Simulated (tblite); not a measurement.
Geometry relaxation of C5H5F3Si (part 1 of 2)

C5H5F3Si, SMILES FC(F)(F)C1=C[SiH2]C=C1, computed with GFN2-xTB geometry optimisation, gas phase (tblite 0.8.0).

It belongs to a series of runs on one base structure; here: H on C replaced by CF3.

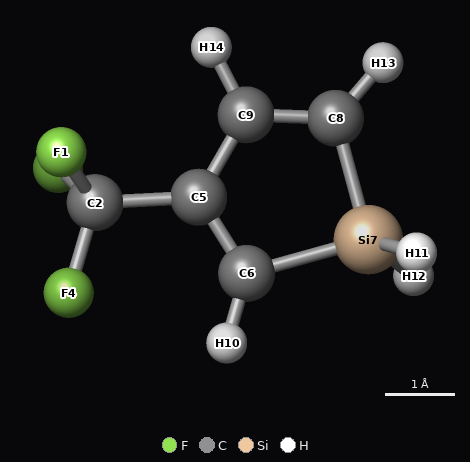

The structure as given in the input (ball-and-stick view, seen on its broad side; atoms are numbered from 1 in the order of the input). Bond lengths as drawn: C–C 1.31 to 1.52 Å, C–F 1.38 to 1.39 Å, C–H 1.07 to 1.12 Å, C–Si 1.85 to 1.86 Å and H–Si 1.44 to 1.46 Å.

## Input file
```
{"job": {"kind": "relax", "xc": "GFN2-xTB", "basis": "xTB"}, "charge": 0, "multiplicity": 1}
F      2.444600    -0.111600     1.561500
C      2.080500     0.090000     0.237500
F      2.683900    -0.895300    -0.536300
F      2.534600     1.321900    -0.194100
C      0.569300     0.022800     0.072500
C     -0.068600     1.072000    -0.414000
Si    -1.863800     0.605700    -0.483400
C     -1.478900    -1.068400     0.200700
C     -0.181300    -1.119800     0.389400
H      0.272400     2.037000    -0.721000
H     -2.656000     1.353800     0.494600
H     -2.399300     0.578800    -1.818800
H     -2.210700    -1.833300     0.393100
H      0.272800    -2.053800     0.796200
```

The first line tells a small driver script what to run in tblite; the rest is the geometry in Å.

Run as:
```bash
OMP_NUM_THREADS=1 python <driver script> task.json out
```

## What the program printed
```
step      E/eV     max force
  0    -792.23743    3.527
  1    -792.49526    1.451
  2    -792.57394    0.798
  3    -792.62117    0.465
  4    -792.64934    0.345
  5    -792.66406    0.261
  6    -792.67296    0.264
  7    -792.67942    0.238
  8    -792.68401    0.166
  9    -792.68680    0.138
 10    -792.68908    0.127
 11    -792.69150    0.151
 12    -792.69400    0.148
 13    -792.69607    0.108
 14    -792.69743    0.084
 15    -792.69827    0.062
 16    -792.69887    0.064
 17    -792.69935    0.062
 18    -792.69980    0.067
 19    -792.70023    0.054
 20    -792.70067    0.050
 21    -792.70105    0.045
 22    -792.70130    0.031
 23    -792.70142    0.031
 24    -792.70149    0.024
 25    -792.70157    0.023
 26    -792.70167    0.028
 27    -792.70176    0.021
 28    -792.70182    0.018
 29    -792.70185    0.013
 30    -792.70188    0.017
 31    -792.70190    0.015
 32    -792.70192    0.007
```

## Trajectory as extended XYZ (Å, eV, eV/Å), 33 frames, from step=0 to step=32
```
14
Properties=species:S:1:pos:R:3:forces:R:3 step=0 energy=-792.23743
F     2.4446   -0.1116    1.5615    0.0460   0.3480  -1.7220
C     2.0805    0.0900    0.2375   -0.1080  -0.2920  -0.0590
F     2.6839   -0.8953   -0.5363   -0.2460   1.2760   1.0810
F     2.5346    1.3219   -0.1941    0.0560  -1.6730   0.7660
C     0.5693    0.0228    0.0725    2.4490   1.2030  -0.1490
C    -0.0686    1.0720   -0.4140   -1.0360   0.8870  -0.4610
Si   -1.8638    0.6057   -0.4834   -1.2170   0.6610   0.1040
C    -1.4789   -1.0684    0.2007   -1.6740  -0.0180  -0.3090
C    -0.1813   -1.1198    0.3894    0.8030  -3.1680   1.3250
H     0.2724    2.0370   -0.7210    0.6520  -0.0550   0.1020
H    -2.6560    1.3538    0.4946   -0.0010   0.0920  -0.0830
H    -2.3993    0.5788   -1.8188   -0.1480   0.0380  -0.3970
H    -2.2107   -1.8333    0.3931    0.3560  -0.2280   0.1180
H     0.2728   -2.0538    0.7962    0.0680   0.9280  -0.3160
14
Properties=species:S:1:pos:R:3:forces:R:3 step=1 energy=-792.49526
F     2.4452   -0.1066    1.5369    0.2020   0.1830  -0.9070
C     2.0790    0.0858    0.2366    0.0030  -0.0100  -0.0890
F     2.6804   -0.8771   -0.5209    0.0740   0.6210   0.5970
F     2.5354    1.2980   -0.1832    0.3750  -0.8680   0.4760
C     0.6043    0.0400    0.0704   -0.6420   0.0610  -0.1440
C    -0.0834    1.0846   -0.4206   -0.1540  -0.4760   0.1870
Si   -1.8812    0.6152   -0.4819   -0.6960   0.2490   0.0220
C    -1.5028   -1.0687    0.1963    1.1930   0.0880   0.0550
C    -0.1698   -1.1651    0.4083   -1.1360   0.8040  -0.4110
H     0.2817    2.0362   -0.7195    0.5980   0.2040  -0.0050
H    -2.6560    1.3551    0.4934   -0.1830   0.2460   0.0940
H    -2.4015    0.5793   -1.8245   -0.1710   0.0550  -0.3750
H    -2.2056   -1.8366    0.3947   -0.1320  -0.5610   0.1760
H     0.2737   -2.0405    0.7917    0.6680  -0.5970   0.3260
14
Properties=species:S:1:pos:R:3:forces:R:3 step=2 energy=-792.57394
F     2.4481   -0.1030    1.5190    0.2580   0.0730  -0.2950
C     2.0787    0.0847    0.2352   -0.3360   0.0050  -0.0900
F     2.6806   -0.8645   -0.5093    0.2510   0.1480   0.2160
F     2.5407    1.2808   -0.1742    0.4900  -0.2740   0.2420
C     0.6034    0.0447    0.0680   -0.7510  -0.2670  -0.0360
C    -0.0889    1.0810   -0.4196   -0.1000   0.0630   0.0010
Si   -1.8946    0.6207   -0.4813   -0.4100   0.0480  -0.0530
C    -1.4920   -1.0676    0.1961   -0.3310  -0.1140  -0.0480
C    -0.1827   -1.1643    0.4070    0.3750   0.4130  -0.0790
H     0.2919    2.0388   -0.7193    0.4110  -0.1080   0.0820
H    -2.6585    1.3588    0.4944   -0.2620   0.3010   0.1710
H    -2.4043    0.5802   -1.8309   -0.1620   0.0570  -0.3070
H    -2.2063   -1.8450    0.3975    0.1810  -0.1930   0.0750
H     0.2830   -2.0457    0.7952    0.3860  -0.1540   0.1240
14
Properties=species:S:1:pos:R:3:forces:R:3 step=3 energy=-792.62117
F     2.4546   -0.0995    1.5028    0.2000  -0.0270   0.2070
C     2.0719    0.0840    0.2328   -0.4320  -0.0010  -0.0690
F     2.6853   -0.8542   -0.4984    0.2840  -0.2210  -0.1020
F     2.5527    1.2654   -0.1644    0.4270   0.1820   0.0290
C     0.5913    0.0431    0.0659   -0.2900  -0.1410  -0.0210
C    -0.0946    1.0815   -0.4196   -0.2310   0.2760  -0.0970
Si   -1.9103    0.6250   -0.4819   -0.1600  -0.0710  -0.0750
C    -1.4952   -1.0693    0.1946   -0.1530  -0.0610  -0.0230
C    -0.1805   -1.1597    0.4064    0.1190  -0.0880   0.0550
H     0.3055    2.0379   -0.7174    0.2910  -0.2430   0.1160
H    -2.6647    1.3665    0.4981   -0.2690   0.2900   0.1640
H    -2.4089    0.5817   -1.8403   -0.1400   0.0600  -0.2090
H    -2.2027   -1.8529    0.4004    0.1850  -0.1590   0.0610
H     0.2950   -2.0500    0.7988    0.1700   0.2030  -0.0370
14
Properties=species:S:1:pos:R:3:forces:R:3 step=4 energy=-792.64934
F     2.4624   -0.0975    1.4953    0.0170  -0.0740   0.3080
C     2.0597    0.0833    0.2298    0.0180   0.0100  -0.0110
F     2.6934   -0.8510   -0.4926    0.1080  -0.2720  -0.1730
F     2.5685    1.2579   -0.1571    0.1950   0.2460  -0.0590
C     0.5797    0.0408    0.0639   -0.1060   0.1730  -0.1090
C    -0.1036    1.0866   -0.4214   -0.1590   0.0310  -0.0060
Si   -1.9242    0.6269   -0.4836   -0.0710  -0.0690  -0.0340
C    -1.4963   -1.0709    0.1935   -0.2410  -0.0930  -0.0050
C    -0.1813   -1.1592    0.4068    0.0880  -0.2550   0.0960
H     0.3204    2.0330   -0.7141    0.2170  -0.1940   0.0900
H    -2.6739    1.3770    0.5035   -0.2010   0.1970   0.0630
H    -2.4147    0.5840   -1.8506   -0.1130   0.0570  -0.0970
H    -2.1974   -1.8622    0.4038    0.2000  -0.0850   0.0340
H     0.3065   -2.0490    0.8006    0.0480   0.3270  -0.0990
14
Properties=species:S:1:pos:R:3:forces:R:3 step=5 energy=-792.66406
F     2.4670   -0.0975    1.4950   -0.1260  -0.0790   0.2000
C     2.0547    0.0832    0.2280    0.2550   0.0250   0.0180
F     2.6995   -0.8530   -0.4915   -0.0640  -0.1720  -0.1140
F     2.5810    1.2565   -0.1533    0.0290   0.1460  -0.0660
C     0.5699    0.0435    0.0602    0.2340  -0.0130   0.0110
C    -0.1113    1.0879   -0.4216   -0.1640   0.1550  -0.0650
Si   -1.9344    0.6272   -0.4850   -0.0750  -0.0480   0.0200
C    -1.4996   -1.0735    0.1930   -0.0530  -0.0560   0.0160
C    -0.1818   -1.1619    0.4079   -0.0960  -0.0540  -0.0140
H     0.3337    2.0275   -0.7107    0.1160  -0.1930   0.0800
H    -2.6829    1.3867    0.5075   -0.1250   0.1020  -0.0440
H    -2.4202    0.5863   -1.8586   -0.0890   0.0540  -0.0070
H    -2.1910   -1.8697    0.4065    0.1180  -0.1140   0.0350
H     0.3148   -2.0436    0.8004    0.0400   0.2480  -0.0710
14
Properties=species:S:1:pos:R:3:forces:R:3 step=6 energy=-792.67296
F     2.4674   -0.0989    1.4980   -0.1690  -0.0640   0.0670
C     2.0566    0.0837    0.2272    0.2620   0.0100   0.0290
F     2.7019   -0.8569   -0.4926   -0.1330  -0.0610  -0.0360
F     2.5891    1.2579   -0.1521   -0.0450   0.0230  -0.0400
C     0.5677    0.0438    0.0585    0.1430   0.1600  -0.0570
C    -0.1188    1.0918   -0.4231    0.0420  -0.1840   0.0790
Si   -1.9423    0.6265   -0.4854   -0.0750  -0.0200   0.0500
C    -1.5019   -1.0761    0.1930   -0.0180   0.0040   0.0030
C    -0.1842   -1.1627    0.4077   -0.0310   0.0940  -0.0630
H     0.3439    2.0205   -0.7072    0.0810  -0.0620   0.0300
H    -2.6906    1.3944    0.5091   -0.0730   0.0330  -0.1130
H    -2.4253    0.5888   -1.8636   -0.0730   0.0480   0.0540
H    -2.1852   -1.8766    0.4089    0.0550  -0.1350   0.0370
H     0.3210   -2.0366    0.7993    0.0330   0.1540  -0.0400
14
Properties=species:S:1:pos:R:3:forces:R:3 step=7 energy=-792.67942
F     2.4646   -0.1012    1.5020   -0.1510  -0.0420  -0.0450
C     2.0620    0.0841    0.2272    0.1040   0.0000   0.0150
F     2.7013   -0.8613   -0.4944   -0.1350   0.0260   0.0320
F     2.5940    1.2599   -0.1523   -0.0390  -0.0710  -0.0030
C     0.5683    0.0470    0.0562    0.1630  -0.0080   0.0170
C    -0.1227    1.0907   -0.4224    0.0830  -0.0830   0.0400
Si   -1.9486    0.6254   -0.4848   -0.0480  -0.0010   0.0550
C    -1.5045   -1.0778    0.1930    0.0730   0.0190   0.0120
C    -0.1855   -1.1614    0.4064   -0.0250   0.2130  -0.1040
H     0.3522    2.0146   -0.7042    0.0110  -0.0320   0.0120
H    -2.6973    1.4003    0.5081   -0.0450  -0.0020  -0.1440
H    -2.4301    0.5914   -1.8658   -0.0600   0.0450   0.0900
H    -2.1800   -1.8837    0.4111    0.0270  -0.1260   0.0330
H     0.3256   -2.0286    0.7976    0.0420   0.0630  -0.0100
14
Properties=species:S:1:pos:R:3:forces:R:3 step=8 energy=-792.68401
F     2.4596   -0.1038    1.5048   -0.0930  -0.0260  -0.0810
C     2.0673    0.0845    0.2274   -0.0630  -0.0160  -0.0010
F     2.6985   -0.8646   -0.4956   -0.0820   0.0520   0.0560
F     2.5968    1.2608   -0.1528    0.0000  -0.1080   0.0230
C     0.5724    0.0486    0.0552    0.0360  -0.0130   0.0100
C    -0.1240    1.0894   -0.4215    0.1070  -0.0700   0.0350
Si   -1.9536    0.6244   -0.4834    0.0210   0.0070   0.0390
C    -1.5057   -1.0788    0.1932    0.0720   0.0150   0.0130
C    -0.1861   -1.1570    0.4038    0.0430   0.1480  -0.0630
H     0.3580    2.0093   -0.7018   -0.0230   0.0230  -0.0100
H    -2.7031    1.4046    0.5045   -0.0400  -0.0080  -0.1360
H    -2.4347    0.5941   -1.8654   -0.0520   0.0400   0.1020
H    -2.1755   -1.8909    0.4133    0.0480  -0.0750   0.0200
H     0.3294   -2.0211    0.7960    0.0260   0.0300  -0.0070
14
Properties=species:S:1:pos:R:3:forces:R:3 step=9 energy=-792.68680
F     2.4549   -0.1060    1.5054   -0.0450  -0.0210  -0.0530
C     2.0692    0.0843    0.2276   -0.1360  -0.0220  -0.0100
F     2.6953   -0.8659   -0.4955   -0.0290   0.0250   0.0410
F     2.5986    1.2596   -0.1528    0.0320  -0.0900   0.0290
C     0.5758    0.0497    0.0547   -0.0380  -0.0300   0.0090
C    -0.1230    1.0876   -0.4205    0.0550   0.0200  -0.0040
Si   -1.9558    0.6239   -0.4818    0.0790   0.0030   0.0200
C    -1.5056   -1.0792    0.1936    0.0570  -0.0020   0.0170
C    -0.1853   -1.1525    0.4015    0.0570   0.0390  -0.0120
H     0.3610    2.0064   -0.7004   -0.0390   0.0440  -0.0190
H    -2.7074    1.4070    0.4998   -0.0450   0.0020  -0.1110
H    -2.4384    0.5966   -1.8632   -0.0470   0.0360   0.0950
H    -2.1716   -1.8964    0.4149    0.0800  -0.0210   0.0070
H     0.3319   -2.0154    0.7946    0.0200   0.0140  -0.0070
14
Properties=species:S:1:pos:R:3:forces:R:3 step=10 energy=-792.68908
F     2.4502   -0.1082    1.5050   -0.0140  -0.0220  -0.0030
C     2.0684    0.0838    0.2275   -0.1240  -0.0240  -0.0110
F     2.6922   -0.8666   -0.4947    0.0080  -0.0200   0.0110
F     2.6005    1.2569   -0.1523    0.0450  -0.0510   0.0240
C     0.5779    0.0501    0.0544   -0.0860  -0.0040  -0.0070
C    -0.1214    1.0867   -0.4199   -0.0050   0.0800  -0.0320
Si   -1.9560    0.6235   -0.4802    0.1040  -0.0020   0.0040
C    -1.5045   -1.0796    0.1942    0.0290  -0.0110   0.0150
C    -0.1837   -1.1488    0.3995    0.0510  -0.0670   0.0340
H     0.3626    2.0050   -0.6998   -0.0390   0.0640  -0.0250
H    -2.7117    1.4090    0.4939   -0.0500   0.0140  -0.0810
H    -2.4424    0.5992   -1.8595   -0.0420   0.0300   0.0770
H    -2.1669   -1.9011    0.4163    0.0980   0.0200  -0.0030
H     0.3342   -2.0106    0.7934    0.0250  -0.0060  -0.0040
14
Properties=species:S:1:pos:R:3:forces:R:3 step=11 energy=-792.69150
F     2.4447   -0.1109    1.5043    0.0010  -0.0270   0.0480
C     2.0656    0.0828    0.2273   -0.0560  -0.0240  -0.0060
F     2.6889   -0.8676   -0.4936    0.0260  -0.0670  -0.0190
F     2.6034    1.2528   -0.1511    0.0400  -0.0070   0.0160
C     0.5783    0.0508    0.0538   -0.0910   0.0300  -0.0240
C    -0.1200    1.0871   -0.4197   -0.0580   0.1190  -0.0510
Si   -1.9545    0.6231   -0.4783    0.0860  -0.0020  -0.0070
C    -1.5023   -1.0802    0.1952    0.0040  -0.0130   0.0100
C    -0.1814   -1.1458    0.3980    0.0310  -0.1330   0.0640
H     0.3638    2.0050   -0.6996   -0.0330   0.0810  -0.0310
H    -2.7174    1.4115    0.4859   -0.0470   0.0200  -0.0500
H    -2.4475    0.6027   -1.8542   -0.0350   0.0200   0.0500
H    -2.1599   -1.9060    0.4178    0.0920   0.0430  -0.0080
H     0.3376   -2.0057    0.7921    0.0400  -0.0410   0.0060
14
Properties=species:S:1:pos:R:3:forces:R:3 step=12 energy=-792.69400
F     2.4387   -0.1145    1.5041    0.0020  -0.0310   0.0750
C     2.0619    0.0811    0.2270    0.0350  -0.0210   0.0020
F     2.6856   -0.8698   -0.4924    0.0210  -0.0940  -0.0340
F     2.6074    1.2479   -0.1494    0.0230   0.0260   0.0080
C     0.5771    0.0522    0.0526   -0.0540   0.0590  -0.0340
C    -0.1193    1.0895   -0.4204   -0.0760   0.1130  -0.0480
Si   -1.9517    0.6228   -0.4763    0.0240   0.0030  -0.0100
C    -1.4995   -1.0810    0.1965   -0.0080  -0.0070   0.0040
C    -0.1787   -1.1444    0.3973    0.0140  -0.1320   0.0660
H     0.3646    2.0067   -0.7000   -0.0270   0.0940  -0.0340
H    -2.7246    1.4147    0.4760   -0.0360   0.0190  -0.0210
H    -2.4538    0.6069   -1.8475   -0.0280   0.0060   0.0150
H    -2.1506   -1.9108    0.4194    0.0530   0.0420  -0.0080
H     0.3423   -2.0017    0.7910    0.0580  -0.0770   0.0180
14
Properties=species:S:1:pos:R:3:forces:R:3 step=13 energy=-792.69607
F     2.4334   -0.1181    1.5050   -0.0060  -0.0320   0.0630
C     2.0592    0.0793    0.2267    0.0900  -0.0150   0.0080
F     2.6829   -0.8733   -0.4918    0.0000  -0.0870  -0.0240
F     2.6113    1.2437   -0.1476    0.0070   0.0310   0.0060
C     0.5749    0.0544    0.0509    0.0060   0.0610  -0.0300
C    -0.1198    1.0933   -0.4217   -0.0500   0.0680  -0.0260
Si   -1.9490    0.6227   -0.4747   -0.0470   0.0070  -0.0060
C    -1.4967   -1.0817    0.1978    0.0030   0.0020   0.0020
C    -0.1761   -1.1448    0.3975    0.0110  -0.0660   0.0410
H     0.3648    2.0101   -0.7011   -0.0270   0.0900  -0.0330
H    -2.7315    1.4177    0.4669   -0.0240   0.0130   0.0010
H    -2.4600    0.6107   -1.8413   -0.0220  -0.0080  -0.0180
H    -2.1418   -1.9145    0.4207   -0.0030   0.0220  -0.0040
H     0.3478   -2.0000    0.7905    0.0610  -0.0870   0.0200
14
Properties=species:S:1:pos:R:3:forces:R:3 step=14 energy=-792.69743
F     2.4299   -0.1211    1.5065   -0.0100  -0.0290   0.0260
C     2.0587    0.0777    0.2266    0.0830  -0.0080   0.0090
F     2.6813   -0.8770   -0.4916   -0.0180  -0.0550   0.0000
F     2.6140    1.2414   -0.1462    0.0060   0.0140   0.0100
C     0.5734    0.0567    0.0494    0.0470   0.0400  -0.0160
C    -0.1208    1.0971   -0.4230   -0.0070   0.0130   0.0000
Si   -1.9481    0.6228   -0.4738   -0.0770   0.0040  -0.0010
C    -1.4946   -1.0821    0.1986    0.0240   0.0060   0.0040
C    -0.1741   -1.1460    0.3984    0.0190   0.0100   0.0090
H     0.3642    2.0142   -0.7026   -0.0360   0.0680  -0.0270
H    -2.7364    1.4199    0.4610   -0.0180   0.0100   0.0170
H    -2.4644    0.6130   -1.8375   -0.0190  -0.0170  -0.0390
H    -2.1362   -1.9164    0.4214   -0.0410   0.0060   0.0000
H     0.3525   -2.0007    0.7907    0.0460  -0.0610   0.0090
14
Properties=species:S:1:pos:R:3:forces:R:3 step=15 energy=-792.69827
F     2.4279   -0.1233    1.5079   -0.0070  -0.0250  -0.0060
C     2.0597    0.0767    0.2267    0.0430  -0.0020   0.0060
F     2.6801   -0.8802   -0.4916   -0.0220  -0.0230   0.0210
F     2.6157    1.2405   -0.1452    0.0180  -0.0080   0.0140
C     0.5733    0.0587    0.0483    0.0530   0.0150  -0.0030
C    -0.1216    1.0997   -0.4239    0.0200  -0.0200   0.0150
Si   -1.9489    0.6229   -0.4734   -0.0610  -0.0040   0.0020
C    -1.4930   -1.0823    0.1992    0.0360   0.0040   0.0080
C    -0.1724   -1.1468    0.3992    0.0270   0.0520  -0.0130
H     0.3629    2.0180   -0.7040   -0.0470   0.0370  -0.0170
H    -2.7395    1.4212    0.4581   -0.0170   0.0080   0.0240
H    -2.4671    0.6139   -1.8362   -0.0170  -0.0210  -0.0430
H    -2.1339   -1.9170    0.4217   -0.0490   0.0050   0.0000
H     0.3559   -2.0024    0.7909    0.0230  -0.0170  -0.0080
14
Properties=species:S:1:pos:R:3:forces:R:3 step=16 energy=-792.69887
F     2.4266   -0.1252    1.5090    0.0020  -0.0200  -0.0220
C     2.0612    0.0760    0.2269    0.0010   0.0010   0.0030
F     2.6791   -0.8829   -0.4913   -0.0150  -0.0020   0.0300
F     2.6171    1.2399   -0.1444    0.0340  -0.0230   0.0160
C     0.5743    0.0603    0.0475    0.0350  -0.0020   0.0050
C    -0.1218    1.1012   -0.4242    0.0230  -0.0300   0.0170
Si   -1.9504    0.6228   -0.4731   -0.0240  -0.0100   0.0010
C    -1.4915   -1.0823    0.1997    0.0330   0.0010   0.0100
C    -0.1706   -1.1467    0.3997    0.0260   0.0540  -0.0210
H     0.3610    2.0212   -0.7052   -0.0540   0.0060  -0.0070
H    -2.7417    1.4222    0.4570   -0.0160   0.0060   0.0250
H    -2.4691    0.6139   -1.8364   -0.0140  -0.0230  -0.0350
H    -2.1334   -1.9170    0.4219   -0.0350   0.0150  -0.0010
H     0.3584   -2.0038    0.7908    0.0040   0.0250  -0.0240
14
Properties=species:S:1:pos:R:3:forces:R:3 step=17 energy=-792.69935
F     2.4256   -0.1272    1.5095    0.0120  -0.0150  -0.0200
C     2.0626    0.0754    0.2272   -0.0250   0.0030   0.0020
F     2.6780   -0.8853   -0.4906   -0.0030   0.0070   0.0270
F     2.6190    1.2391   -0.1434    0.0480  -0.0280   0.0150
C     0.5758    0.0617    0.0469    0.0080  -0.0070   0.0080
C    -0.1217    1.1020   -0.4242    0.0060  -0.0220   0.0110
Si   -1.9520    0.6225   -0.4729    0.0110  -0.0110  -0.0010
C    -1.4898   -1.0824    0.2003    0.0160   0.0040   0.0080
C    -0.1686   -1.1458    0.3998    0.0160   0.0330  -0.0190
H     0.3584    2.0239   -0.7064   -0.0550  -0.0170   0.0020
H    -2.7438    1.4232    0.4565   -0.0100  -0.0010   0.0190
H    -2.4711    0.6135   -1.8371   -0.0070  -0.0240  -0.0170
H    -2.1336   -1.9167    0.4220   -0.0100   0.0280  -0.0020
H     0.3605   -2.0043    0.7902   -0.0060   0.0520  -0.0330
```

The GFN2-xTB geometry optimisation behind this (14 atoms in its input) needed 0.85 s of wall time on one thread of AMD EPYC, with a peak memory of 0.18 GiB. The host was shared with other jobs, which can slow a run.
